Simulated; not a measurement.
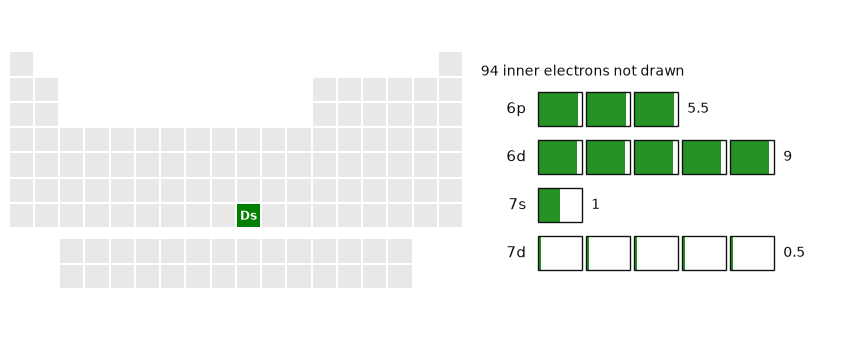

Fig. 1: Left, the place of darmstadtium in the periodic table; right, the outer shells as the input fills them: a box for each of the 2l + 1 orbitals, shaded by the share of the shell that is filled, with the electron count at the right.

# Ds: atomic calculation

- system: Ds, configuration [Hg] 5f14 6p5.5 6d9 7s1 7d0.5.
- method: scalar-relativistic Kohn-Sham, AM05, spin-unpolarised, spherical densities, finite nucleus (a radial solver)

The input:
```
Z 110
configuration [Hg] 5f14 6p5.5 6d9 7s1 7d0.5
relativity scalar-relativistic
functional am05,am05
spin unpolarised
nucleus finite rms 6.0522 fm
c 137.035999084
```

Energies in input and log are in hartree, lengths in bohr (the nuclear radius in fm).

Hardware: 1 CPU thread, shared host.

The program's output:
```
1s      1   2.0000       -6717.80657098
2s      1   2.0000       -1355.31056802
2p      1   6.0000       -1032.15783664
3s      1   2.0000        -361.28204737
3p      1   6.0000        -274.82701753
3d      1  10.0000        -220.16366607
4s      1   2.0000        -101.97835324
4p      1   6.0000         -73.97637972
4d      1  10.0000         -53.17662241
4f      1  14.0000         -33.55172377
5s      1   2.0000         -25.90125508
5p      1   6.0000         -16.61345886
5d      1  10.0000          -9.11070238
5f      1  14.0000          -2.23663969
6s      1   2.0000          -4.53057226
6p      1   5.5000          -2.11312013
6d      1   9.0000          -0.35563601
7s      1   1.0000          -0.41161253
7d      1   0.5000          -0.01670312
Etot -44653.67011458445
Ekin 58156.86289355907
Encl -118172.74117508391
Eh 16001.96955890526
Exc -639.7613919648628
err 2.226537753459111e-06
it 170
```

What the run reported:

```
                   quantity                 value
                    outcome         not converged
               total energy   −44653.6701 hartree
             kinetic energy    58156.8629 hartree
    electron–nucleus energy  −118172.7412 hartree
             Hartree energy    16001.9696 hartree
exchange–correlation energy   −639.761392 hartree
             SCF iterations                   170
                  wall time                   2 s
```

What went wrong:

The run did not meet its convergence test in 170 iterations, so its last values are not results.
